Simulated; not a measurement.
# What other settings do to the phonons of BiCl3 (model cell, started as ReO3 type), part 3 of 3

Aim: a phonon run on BiCl3 (model cell, started as ReO3 type) at the usual settings, then tests of other inputs against it.

DFT PBE, scalar-relativistic, plane waves, PAW.

So far, highest frequency on the path or at a solved wavevector (cm⁻¹): step 3 (response at finite wavevector) 296.

The structure was built from a prototype and need not be the compound's stable phase.

## 6. Test: Fermi-Dirac smearing 0.25 eV

The change under test: Fermi-Dirac smearing 0.25 eV. Smearing changes how the states near the Fermi level or the gap screen a displacement. Against the base run the input also has no typed dielectric and Born tensors.

Input file input.yaml:

```yaml
crystal:
  lattice:
    - [5.4453001121, 0.0, 0.0]
    - [0.0, 5.4453001121, 0.0]
    - [0.0, 0.0, 5.4453001121]
  atoms:
    - { symbol: Bi, position: [0.0, 0.0, 0.0] }
    - { symbol: Cl, position: [0.5, 0.0, 0.0] }
    - { symbol: Cl, position: [0.0, 0.5, 0.0] }
    - { symbol: Cl, position: [0.0, 0.0, 0.5] }
kpoints:
  mp_grid: { grid: [4, 4, 4] }
hamiltonian:
  xc: pbe
scf:
  occupations: { method: fermi_dirac, width: 0.25 }
output:
  eigenvalues: true
phonons:
  method: dfpt
  qmesh: [2, 2, 2]
  temperatures: { t_max: 1000, t_step: 50 }
  qpath:
    path:
      - [[0.0, 0.0, 0.0], [0.0, 0.5, 0.0], [0.5, 0.5, 0.0], [0.0, 0.0, 0.0], [0.5, 0.5, 0.5], [0.0, 0.5, 0.0]]
      - [[0.5, 0.5, 0.5], [0.5, 0.5, 0.0]]
    npoints: 10
```

Launch:

```sh
$ dft run input.yaml --threads 4 --pin off --max-ram 7168MiB --backend cpu --events-out ev --progress --plain --runs-dir out
```

Numbers of over 12 decimals in the logs are rounded to 6 here.

Output:

```text
band count auto-derived: 25 (N_el = 36.0; filled up to band 18; 22 by the electrons, moments and atoms)
[...]
Crystal: 4 atoms, lattice volume = 161.460 Å³
Basis set: ecut = 420 eV, 3119 PW (Γ), exchange–correlation on 80×80×80 points (8 copies of the dense FFT grid, shifted against one another)
Bands: 25, of which v1, the nominal top of the filled ones, is band 18 counted from 1 (17 counted from 0)
Symmetry: 48 space group operations
k-points: 10 of 64
[...]
SCF iter   1: F=—  HF=-15638.671260 eV  |F-HF|=—  |Δ(HF+E_count)|=         —  Δρ=1.45e-3  dr2=9.54e-3  ethr=1.77e-3  ⟨swp⟩=6.5  Hψ=1326  notcnv=0
[...]
SCF iter   9: F=-15638.672689 eV  HF=-15638.672689 eV  |F-HF|=1.09e-11  |Δ(HF+E_count)|=  9.09e-12  Δρ=1.39e-8  dr2=2.76e-13  ethr=1.00e-12  ⟨swp⟩=8.7  Hψ=1455  notcnv=0
SCF 1 converged in 9 iterations: F = -15638.672689 eV  dr2 = 2.76e-13
[...]
SCF iter   1: F=—  HF=-15638.672695 eV  |F-HF|=—  |Δ(HF+E_count)|=         —  Δρ=7.20e-7  dr2=3.87e-10  ethr=1.41e-7  ⟨swp⟩=3.7  Hψ=2101  notcnv=0
eigensolver tolerance schedule: the retry pair's looser diagonalisation over-reported the residual by 131354.38 of it (diagonalisation noise at an unbounded share of the residual, at the tolerance the schedule requests for it); recorded, not acted on — ethr = c·dr2/N_el stays at c = 1.0e-1
[...]
SCF iter   2: F=—  HF=-15638.672689 eV  |F-HF|=—  |Δ(HF+E_count)|=   5.36e-6  Δρ=4.04e-7  dr2=1.24e-10  ethr=1.07e-12  ⟨swp⟩=4.1  Hψ=758  notcnv=0
[...]
SCF iter   5: F=-15638.672689 eV  HF=-15638.672689 eV  |F-HF|=7.28e-12  |Δ(HF+E_count)|=  5.46e-12  Δρ=1.01e-7  dr2=7.63e-12  ethr=1.00e-12  ⟨swp⟩=5.2  Hψ=813  notcnv=0
SCF 2 converged in 5 iterations: F = -15638.672689 eV  dr2 = 7.63e-12
Bands: 22, of which v1, the nominal top of the filled ones, is band 18 counted from 1 (17 counted from 0)
k-points: 18 of 64 (irreducible under 8 space group operations, time reversal used)
[...]
SCF iter   7: F=-15638.666309 eV  HF=-15638.666309 eV  |F-HF|=1.09e-10  |Δ(HF+E_count)|=   1.04e-9  Δρ=6.24e-8  dr2=1.24e-11  ethr=1.00e-12  ⟨swp⟩=7.7  Hψ=1660  notcnv=0
SCF 3 converged in 7 iterations: F = -15638.666309 eV  dr2 = 1.24e-11
[...]
k-points: 75 of 512 (irreducible under 8 space group operations, time reversal used)
[...]
SCF iter   8: F=-15638.718453 eV  HF=-15638.718453 eV  |F-HF|=6.91e-11  |Δ(HF+E_count)|=  5.35e-10  Δρ=5.80e-8  dr2=8.05e-12  ethr=1.00e-12  ⟨swp⟩=7.6  Hψ=6967  notcnv=0
SCF 4 converged in 8 iterations: F = -15638.718453 eV  dr2 = 8.05e-12
[...]
k-points: 196 of 1728 (irreducible under 8 space group operations, time reversal used)
[...]
SCF iter   5: F=-15638.719353 eV  HF=-15638.719353 eV  |F-HF|=5.46e-11  |Δ(HF+E_count)|=  6.18e-11  Δρ=1.30e-7  dr2=6.20e-11  ethr=1.00e-12  ⟨swp⟩=8.3  Hψ=20028  notcnv=0
SCF 5 converged in 5 iterations: F = -15638.719353 eV  dr2 = 6.20e-11
[...]
WARN: field response: the 12×12×12 k-mesh looks too coarse for the field response at k = (-0.5000, -0.5000, -0.5000), direct gap 1.283 eV: take ε∞, Z* and everything formed from them as unconverged in the mesh. The response there varies over an interband length of 4.96 Å as this mesh's differences read it, which a coarse mesh reads short; the mesh's real-space period, 65.3 Å, is under 14 times that, 69.4 Å: inside a basis, on 8×8×8 points, no mesh in reach settles the response, and the basis was left for a k-mesh; the unit cell's calculation goes to no denser one, since its bounds end there (phonons.dielectric has them); [rest of the remark cut]
[...]
SCF converged after 9 iterations
Free energy (F): -15638.672689 eV
[...]
Internal energy: -15638.637438 eV  (E = F + TS)
E sigma→0 (E₀):  -15638.655063 eV
Entropy (-TS):   -0.035252 eV (-8.813 meV/atom)
Fermi energy:    1.055449 eV
[...]
--- Band table (eV; the first three rows and the last of 10) ---
  k-point 0: bands = [... 14 lower, -0.9477, -0.9002, -0.9002, -0.9002, 6.1023, 6.5282, 6.5282, 6.5282, ... 3 higher]
  k-point 1: bands = [... 14 lower, -0.9932, -0.9357, -0.9190, -0.9190, 4.7487, 6.2025, 6.2025, 6.5968, ... 3 higher]
  k-point 2: bands = [... 14 lower, -0.9706, -0.9454, -0.9194, -0.9194, 2.8780, 5.9936, 5.9936, 7.6628, ... 3 higher]
  k-point 9: bands = [... 14 lower, -0.4323, -0.4323, -0.4323, 0.5646, 1.8367, 1.8367, 1.8367, 7.4428, ... 3 higher]
[...]
ASR residual: 4.895e-5 → 0.000e0 eV/Å²; symmetrization residual: 1.096e-5 eV/Å²
  ASR residual per site (eV/Å²): 8.42e-6 4.90e-5 4.90e-5 4.90e-5
[...]
Unit cell's response to a homogeneous field, on a k mesh of 12×12×12: 1 representative field direction (Σ response iterations 8)
  ε∞ (high-frequency dielectric tensor):
        5.267239    -0.000000    -0.000000
       -0.000000     5.267239     0.000000
        0.000000     0.000000     5.267239
  ε⁰ (static dielectric tensor): not given — the deck does not say what the cell's rigid motions are, and on a molecule in a box or a wire the rigid rotations would enter the sum over the modes at Γ. For a crystal or a slab, whose only rigid motions are the translations, set phonons.rigid_motions: translations.
  Born effective charges Z* (e; rows j = field, columns β = displacement):
    site 0:
         6.60422    0.00000    0.00000
        -0.00000    6.60422    0.00000
        -0.00000    0.00000    6.60422
    site 1:
        -5.86755    0.00000   -0.00000
         0.00000   -0.36834    0.00000
         0.00000    0.00000   -0.36834
    site 2:
        -0.36834    0.00000    0.00000
         0.00000   -5.86755    0.00000
         0.00000    0.00000   -0.36834
    site 3:
        -0.36834   -0.00000   -0.00000
         0.00000   -0.36834    0.00000
        -0.00000    0.00000   -5.86755
  Z* charge neutrality: 1.975e-4 e pre-enforcement
  k-mesh period / interband length: 65.3 Å / 4.96 Å = 13.18 at k = (-0.5000, -0.5000, -0.5000), direct gap 1.283 eV — UNDER 14: by this measure the k-mesh is too coarse for the response
  optical modes at Γ without the LO–TO term, one row a degenerate level:
      ω (cm⁻¹)  modes    IR ((D/Å)²/amu)
        -91.83      3            78.0674
         12.15      3             0.0000
         45.91      3             4.1247
  optical modes at Γ + LO–TO along q̂ = [1.0000, 0.0000, 0.0000]:
      ω (cm⁻¹)  modes    IR ((D/Å)²/amu)
        -91.83      2            52.0449
         12.15      3             0.0000
         38.59      1             0.0412
         45.91      2             2.7498
        246.77      1            27.3562
  optical modes at Γ + LO–TO along q̂ = [0.0000, 1.0000, 0.0000]:
      ω (cm⁻¹)  modes    IR ((D/Å)²/amu)
        -91.83      2            52.0449
         12.15      3             0.0000
         38.59      1             0.0412
         45.91      2             2.7498
        246.77      1            27.3562
  optical modes at Γ + LO–TO along q̂ = [0.0000, 0.0000, 1.0000]:
      ω (cm⁻¹)  modes    IR ((D/Å)²/amu)
        -91.83      2            52.0449
         12.15      3             0.0000
         38.59      1             0.0412
         45.91      2             2.7498
        246.77      1            27.3562
--- Phonons (arbitrary-q DFPT): 4 irreducible q on the 2×2×2 mesh ---
[...]
interpolated dispersion: 63 rows × 12 modes
[...]
```

Elapsed: 1.8 min, on 4 threads of Arm Neoverse V2, shared host; peak memory 2.8 GiB.

This step gave:

| Quantity | Value |
| --- | --- |
| gap on the k-mesh | 1.272 eV |
| sum-rule residual before enforcement | 4.90e-5 eV/Å² |
| miss of the charge sum rule | 1.97e-4 e |
| lowest frequency on the path | -91.83 cm⁻¹ |
| highest frequency on the path or at a solved wavevector | 293.7 cm⁻¹ |
| highest optical mode at the zone centre (no LO-TO term) | 45.91 cm⁻¹ |
| lowest optical zone-centre mode | -91.83 cm⁻¹ |
| mean high-frequency dielectric constant | 5.267 |
| top of the zone-centre spectrum with the field | 246.8 cm⁻¹ |
| lowest mode on the q mesh (acoustic modes at Γ apart) | -91.83 cm⁻¹ |

Frequencies (cm⁻¹) solved at each irreducible wavevector; negative means imaginary. Frequencies by wavevector, by row:

| q in reciprocal lattice units | star | mode 1 | mode 2 | mode 3 | mode 4 | mode 10 | mode 11 | mode 12 |
| --- | --- | --- | --- | --- | --- | --- | --- | --- |
| 0 0 0 | 1 | -91.8 | -91.8 | -91.8 | 0 | 45.9 | 45.9 | 45.9 |
| 0 0 -0.5 | 3 | -88.8 | -88.8 | 18 | 18 | 45.2 | 117.5 | 265.9 |
| 0 -0.5 -0.5 | 3 | -85.3 | -42.4 | 38 | 38 | 116.3 | 213.7 | 282.1 |
| -0.5 -0.5 -0.5 | 1 | -42.4 | -42.4 | -42.4 | 74.9 | 212.4 | 212.4 | 293.7 |

Without the LO-TO term. Patterns of degenerate modes are one choice out of their space. Modes at Γ, with each element's share of the kinetic energy (negative means imaginary):

| mode | frequency (cm⁻¹) | symmetry | Bi % | Cl % |
| --- | --- | --- | --- | --- |
| 1 | -91.8 | T1u | 25 | 75 |
| 2 | -91.8 | T1u | 25 | 75 |
| 3 | -91.8 | T1u | 25 | 75 |
| 4 | 0.0 | acoustic | 66 | 34 |
| 5 | 0.0 | acoustic | 66 | 34 |
| 6 | 0.0 | acoustic | 66 | 34 |
| 7 | 12.2 | T2u | 0 | 100 |
| 8 | 12.2 | T2u | 0 | 100 |
| 9 | 12.2 | T2u | 0 | 100 |
| 10 | 45.9 | T1u | 9 | 91 |
| 11 | 45.9 | T1u | 9 | 91 |
| 12 | 45.9 | T1u | 9 | 91 |

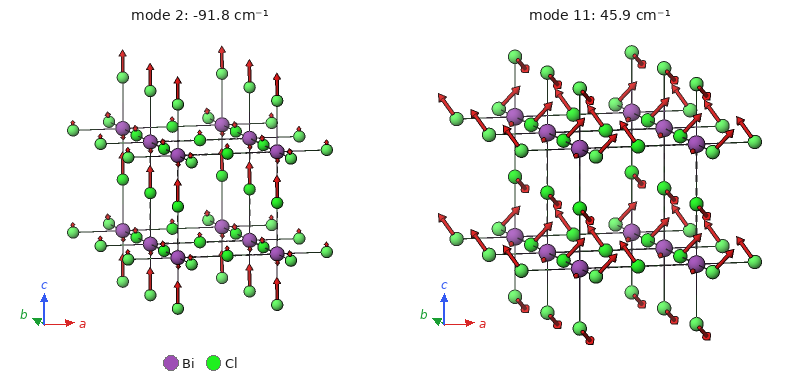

Displacement patterns of modes 2 and 11 at Γ; arrows are exaggerated. 1×2×1 cells are drawn. Some periodic images of atoms are drawn too.

With Fermi-Dirac smearing 0.25 eV the modes on the same q mesh, paired by rank, move by up to 9.6 cm⁻¹.

## 7. Summary of results

- highest optical mode at the zone centre (no LO-TO term), base: 39.4 cm⁻¹
- lowest optical zone-centre mode, base: -96.9 cm⁻¹
- highest optical mode at the zone centre (no LO-TO term), a typed displacement of 0.08 Å: 39.5 cm⁻¹
- lowest optical zone-centre mode, a typed displacement of 0.08 Å: -96.8 cm⁻¹
- highest optical mode at the zone centre (no LO-TO term), Fermi-Dirac smearing 0.25 eV: 45.9 cm⁻¹
- lowest optical zone-centre mode, Fermi-Dirac smearing 0.25 eV: -91.8 cm⁻¹

What this shows: Of the tests that ran, the largest move (285.1 cm⁻¹) comes with one k-point. With one k-point the modes at Γ move by up to 285.1 cm⁻¹, and the result is not to be trusted. With finite displacements and a typed displacement of 0.08 Å in place of linear response, the modes at Γ move by up to 0.4 cm⁻¹. The program judged the typed step too long and went on with 0.01 Å, as its log says. With Fermi-Dirac smearing 0.25 eV the modes on the same q mesh, paired by rank, move by up to 9.6 cm⁻¹. The base run itself has imaginary modes: it ran to its end, but the structure is not a minimum. With the field response the log warns that the k mesh is coarse for the force constants too, so the frequencies may not be converged. In at least one run the field response is not settled by the k meshes in reach, so its dielectric tensor, Born charges and longitudinal modes are rough. Spin-orbit coupling is left out, which can matter for the heavy elements here. The starting cell was built on a prototype and not taken from a measurement, so the phase need not exist. These are harmonic frequencies at zero temperature: anharmonic shifts, linewidths and thermal expansion are left out.

[Logs are printed without paths, hosts, clocks, repeated set-up lines and the standing remarks that a program may print on its own settings, such as how far it seeks lower states.]

[Hosts, paths, dates, database ids (printed as entryN), source tags and the programs' standing remarks are cut or masked in the printed files.]
